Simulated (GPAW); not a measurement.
# C2 in line between two Ir chains: current against bias, fitted and tested on a withheld row

System: C2 in line between two Ir chains, 14 Ir and 2 C in the cell. Cell as run: a = 9.000, b = 9.000, c = 34.657 Å, angles 90.0, 90.0, 90.0°, 16 atoms. From the study “Ballistic transport through C2 in line between two Ir chains, cheap and dear”.

Method: GPAW LCAO, PAW setups; Landauer transmission from Green's functions with principal layers (ASE), zero bias; GPAW LCAO, PAW setups; Landauer transmission from Green's functions with principal layers (ASE), zero bias (GPAW 26.7.0). Settings shared by all rows: DZP basis, PBE, grid spacing 0.2 Å, smearing width 0.1 eV, energies (-2, 2, 0.05) eV, broadening 0.0001 eV, 1×1×3 SCF mesh, 10 k-points along the leads, period 11.5 Å, temperature 77 K. The geometry was built from estimated bond lengths and not relaxed, so the numbers describe this model structure. The run had no spin polarisation, so a magnetic state, which chains and small molecules with open shells often have, wasn't tested. Spin-orbit coupling is left out, which matters for the heavy atoms here. The currents use the zero-bias T(E) throughout, which holds only while the bias is small against the distance to the nearest feature.

Current through one cell, from the zero-bias transmission. not self-consistent under bias; the bias window is split evenly.

Computed values, one withheld:

| bias (V) | current (μA) |
| --- | --- |
| 0.1 | 16.8 |
| 0.2 | 33.7 |
| 0.5 | 84.2 |
| 1 | ? |
| 1.5 | 251.8 |
| 2 | 334.3 |

Fit the rows given and predict the current at bias = 1 V.

**Law.** With a transmission fixed at zero bias and a window split evenly, the current is odd in the bias: the first term is the conductance and the next ones follow the change of the transmission across the window. In symbols, I = c1 V + c3 V³ + c5 V⁵, with current in μA.

**Fit.** Least squares on 5 rows gives c1 = 168.436, c3 = -0.16485 and c5 = -0.039172.

| bias (V) | computed | fit | computed − fit |
| --- | --- | --- | --- |
| 0.1 | 16.8 | 16.84 | -0.04 |
| 0.2 | 33.7 | 33.69 | 0.01 |
| 0.5 | 84.2 | 84.20 | 0.00 |
| 1.5 | 251.8 | 251.80 | 0.00 |
| 2 | 334.3 | 334.30 | 0.00 |

In this fit the linear term is a conductance of 2.17 G₀ (G₀ = 77.48 μS).

**Prediction.** At bias = 1 V the law predicts 168.23 μA. The computed value is 168.3 μA, within one unit of its last digit of the prediction. The row lies between fitted rows, so this is an interpolation. The miss is of the size of the rounding of the printed values.

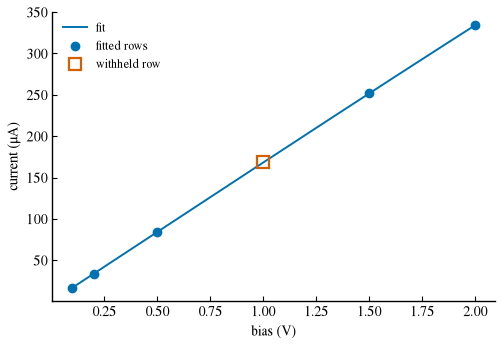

The rows, the fitted law and the withheld row.

Run time: 2.6 min on 1 thread of Arm Neoverse V2, shared host (GPAW, transmission, PBE, LCAO, Ir7C, 16 atoms, k-mesh 1×1×3, basis dzp, transverse mesh 1×1).

[Hosts, paths, dates, database ids (printed as entryN), source tags and the programs' standing remarks are cut or masked in the printed files.]
